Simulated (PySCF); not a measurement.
**C5H9B (SMILES C#CBCCC): density, localisation and related maps**

```xyz
15

C     3.2128   -0.1137    0.5573
C     2.3368   -0.3922   -0.2238
B     1.2622   -0.7390   -1.2142
C    -0.2641   -0.5180   -0.8894
C    -0.6228   -0.0934    0.5359
C    -2.1244    0.1118    0.7045
H     3.9765    0.1297    1.2393
H     1.5728   -1.1677   -2.2615
H    -0.6403    0.2418   -1.5849
H    -0.8256   -1.4241   -1.1402
H    -0.2801   -0.8571    1.2374
H    -0.1002    0.8337    0.7810
H    -2.3647    0.3893    1.7287
H    -2.6658   -0.8015    0.4630
H    -2.4775    0.9026    0.0449
```

Geometry: GFN2-xTB.

Theory: PBE0/def2-SVPD, SCF density, gas phase in PySCF 2.14.0.

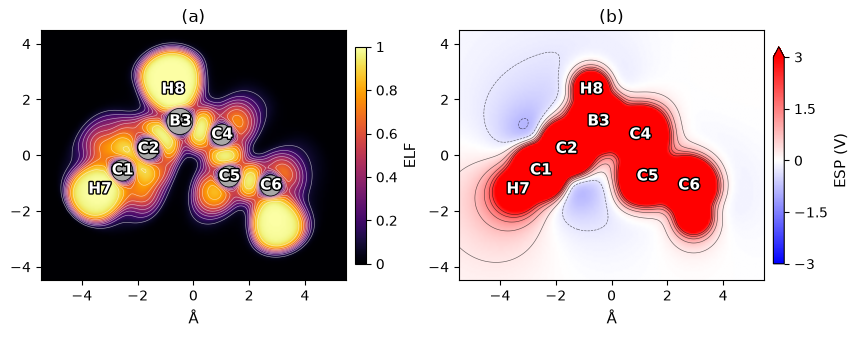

Figure 1. (a) electron localisation function; (b) molecular electrostatic potential on the plane of atoms C2, B3 and C4. Grey discs cover the atomic cores in the ELF map.

Q: Interpret the plot.

A:
- The plane passes through C, B and H nuclei.
- C–C (1.21 Å): the ELF peaks at about 0.85 between the atoms (a multiple bond).
- C–B (1.50 Å): the ELF peaks at about 0.95 between the atoms; a covalent bond.
- C–H (1.05 Å): the ELF climbs to about 1 towards the hydrogen, as it does in any bond to H (a covalent bond by its length).
- C–B (1.58 Å): the ELF peaks at about 1 between the atoms (a covalent bond).
- B–H (1.17 Å): the ELF climbs to about 1 towards the hydrogen: an ordinary covalent bond to hydrogen.
- In this plane, outside the dense part of the molecule, the potential is most negative (−0.9 V) near C2.

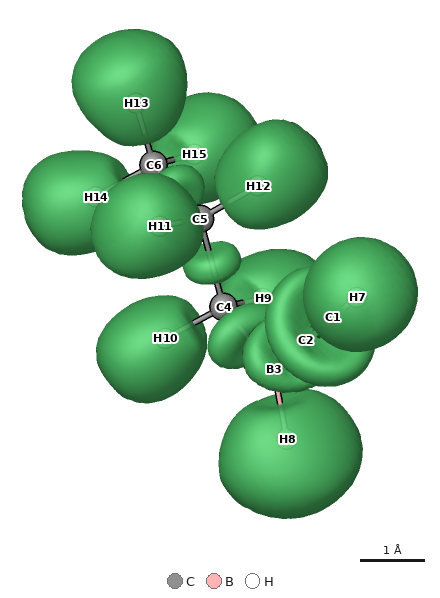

Figure 2. Isosurface of the electron localisation function at 0.8 (green), seen at an oblique angle. Core shells and regions of very low density are left out.

Q: Identify the bonds, lone pairs and shells in this picture.

A: The ELF exceeds this value in two regions between bonded B–C atoms (shared pairs), three regions between bonded C–C atoms (shared pairs) and nine regions around hydrogen nuclei.

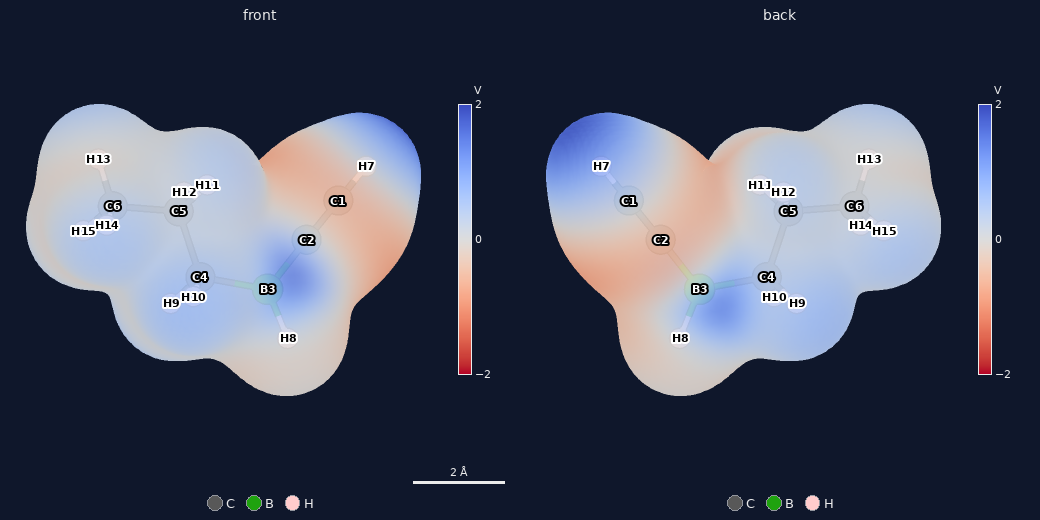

Figure 3. The molecular electrostatic potential painted on the density surface at 0.002 e/bohr³, seen from the front and from behind; red is negative and blue positive.

Q: Describe the electrostatic potential map.

A: The most negative region (about −0.8 V, or −18 kcal/mol for a unit charge) lies over C1 and C2, the most positive (about +1.7 V, or +39 kcal/mol for a unit charge) over H7.

Q: What dipole moment does the calculation give?

A: Its dipole moment is 0.67 D.

Run time: the TDDFT PBE0/def2-SVPD run behind this (15 atoms in its input) took 33 s of wall time on one thread of Arm Neoverse V1, with a peak memory of 0.77 GiB. The host was shared with other jobs, which can slow a run.
